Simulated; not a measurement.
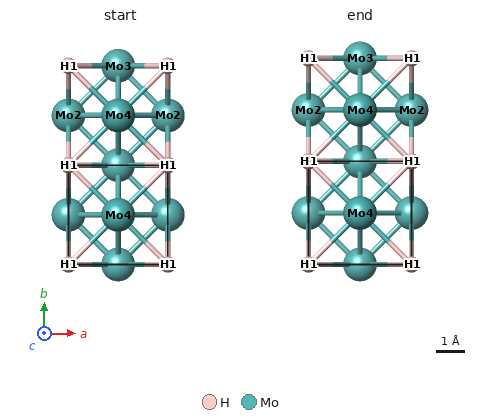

The structure of crystalline Mo3H (built on the Cu3Au (L1_2)_221 type) (coarse preliminary run) before (left) and after (right) a relaxation, at one scale.

The picture is a ball-and-stick view of the cell of the calculation, repeated 1 × 2 × 1 with one cell outlined, seen along the c axis.

Case: Cu3Au (L1_2) type (Pm-3m, No. 221).

All numbers below come from an electronic-structure code, DFT PBE, scalar-relativistic, plane waves, PAW. Settings: plane-wave cutoff 420 eV; k-point mesh 6 × 6 × 6; occupations gaussian; smearing width 0.1 eV; no spin polarisation; cell and atoms relaxed; force threshold 0.04 eV/Å; at most 70 steps.

### Summarise the run.

The atoms keep their places relative to the cell (all moves are under 0.005 Å). The drawn cell changes as follows: a = b = c 3.662 → 3.797 Å (+3.7 %); the volume changes by +11.5 %. Some distances before and after: Mo2–Mo3 2.589 → 2.685 Å, H1–Mo2 2.589 → 2.685 Å. The space group stays Pm-3m (No. 221). After 3 accepted moves (4 points after the start) the energy has fallen by 0.431 eV per cell of the calculation. All forces vanish by symmetry, so only the cell relaxes. The pressure goes from 26.89 to 0.06 GPa. The SCF was repeated once at an unchanged geometry on a basis and grid sized afresh for the cell, which shifted the energy by 2.5 meV per cell of the calculation at most. Cost: 7.9 s on 1 thread of Arm Neoverse V1 (shared host), peak memory 0.31 GiB.
